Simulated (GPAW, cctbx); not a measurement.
# Ag₃SI: does the functional change the density? PBE, LDA and RPBE

Ag₃SI in the cubic space group Pm3̄m; a = 4.991 Å. The same cell was run with PBE, LDA and RPBE in GPAW, and the bars show how far three structure factors of the conventional cell lie from those by PBE. The cell and the atoms were relaxed with PBE first. Core electrons are frozen as in free atoms.

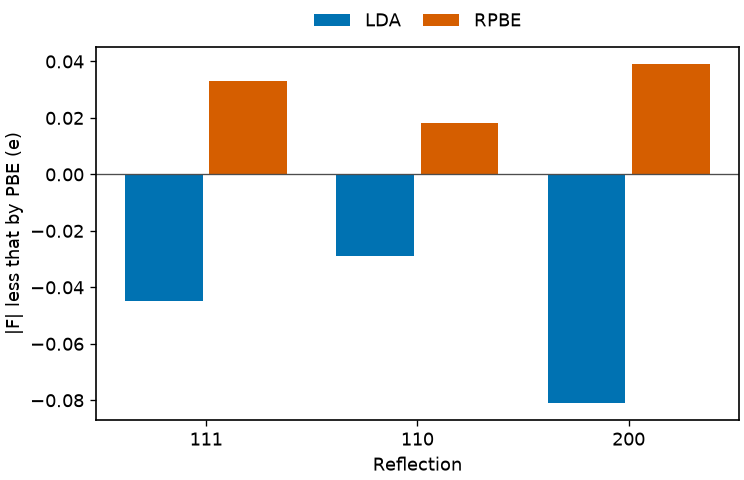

```
functional  F(111) (e)  F(110) (e)  F(200) (e)
       PBE     151.014      17.842     167.487
       LDA     150.969      17.813     167.406
      RPBE     151.047      17.860     167.526
```

The largest difference is −0.081 e, by LDA on 200. For comparison, bonding itself changes |F| of 200 by −0.153 e with PBE, so the functional matters on that scale. Whether Ag₃SI takes this structure at room conditions isn't tested here.

Values given without a source come from calculations.

What the underlying runs cost (Ag3SI), on shared hosts:

| program | run | level | atoms | k-mesh | cutoff | hardware | runs | wall time |
| --- | --- | --- | --- | --- | --- | --- | --- | --- |
| GPAW | SCF and density | PBE | 5 | 4×4×4 | 450 eV | 4 MPI ranks of Arm Neoverse V2 | 1 | 8.2 s |
| cctbx | structure factors | – | – | – | – | 1 thread of Arm Neoverse V2 | 3 | 0.23 to 0.3 s each |
| GPAW | SCF and density | LDA | 5 | 4×4×4 | 450 eV | 4 MPI ranks of Arm Neoverse V2 | 1 | 7.9 s |
| GPAW | SCF and density | RPBE | 5 | 4×4×4 | 450 eV | 4 MPI ranks of Arm Neoverse V2 | 1 | 8.5 s |

Each time is that of one step. Some steps read the files of earlier runs, which need not all be listed here.
